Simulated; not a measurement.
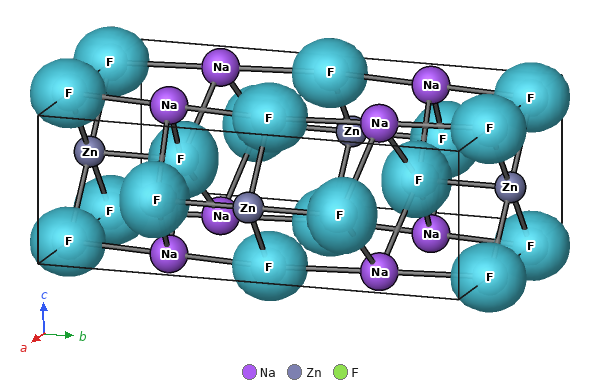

Na$_{2}$ZnF$_{4}$. Isosurface of the electron localisation function at 0.75 (cyan), seen slightly off an axis. Only the valence region is drawn (cores and ρ < 0.01 e/Å³ removed). Sticks mark near contacts.

Space group Cmmm (the run itself found P1); a cell that goes back to a database of computed crystals (as listed there, or changed since), not necessarily the ambient phase; started from the Al2ZnSe4-6 prototype, which need not be the ambient phase; changed on purpose from its base cell (shaken).

Level of theory: DFT, PBEsol, plane waves, PAW.

In a PAW calculation such maps are meaningful between the atoms, not at the nuclei.

Q: What do the ELF domains correspond to?

A: The ELF exceeds this value in eight regions wrapped around F (the valence shell of each), counted in one cell of 14 atoms. Regions shared between cells count once. Along the contacts the grid gives the following. Zn–F (2.00 Å): the ELF peaks at about 0.80 in the valence shell of F, 0.6 Å from its nucleus, and is about 0.15 at the midpoint; no shared electron pair shows on this line. Na–F (2.32 Å): the ELF is about 0.05 at the midpoint (an ionic contact with no shared pair).

The PBEsol relaxation behind this (7 atoms in its input) took 46 s (wall time) on 4 threads of Arm Neoverse V2, with a peak memory of 0.49 GiB. Command: `dft run input.yaml --threads 4 --pin off --max-ram 4608MiB --backend cpu --events-out ev --progress --plain --runs-dir out`. The host was shared with other jobs. The program was a development build.
